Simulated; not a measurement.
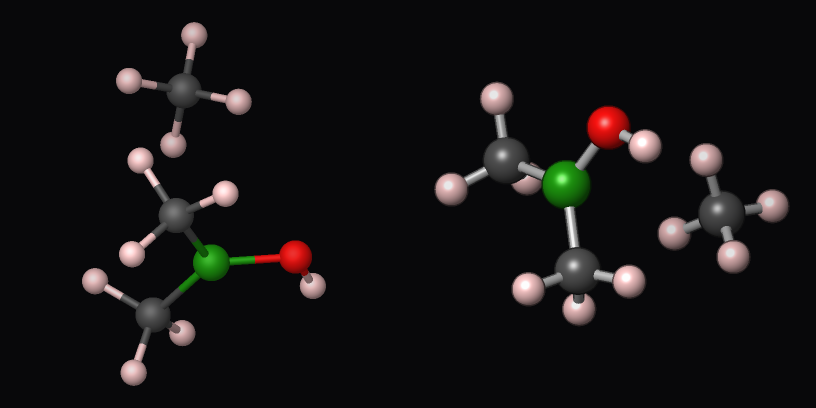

Both panels show the same species. Colours: boron green, carbon dark grey, hydrogen pink, oxygen red.

The geometry was computed by an optimisation with PBE0-D4/def2-TZVP. No frequency run is at hand to confirm it as a minimum.

Identify the structure.

The species is C₃H₁₁BO. Judged by distances it falls into 2 fragments: C2H7BO, CH4. This geometry has C1 symmetry. Coordination: 1 B trigonal planar; 3 C tetrahedral; 1 O bent.

A run of the PBE0-D4/def2-TZVP calculation behind this (16 atoms in its input) took 2.1 min (wall time) on 8 threads of Arm Neoverse V1. The host was shared, and the program was a development build.
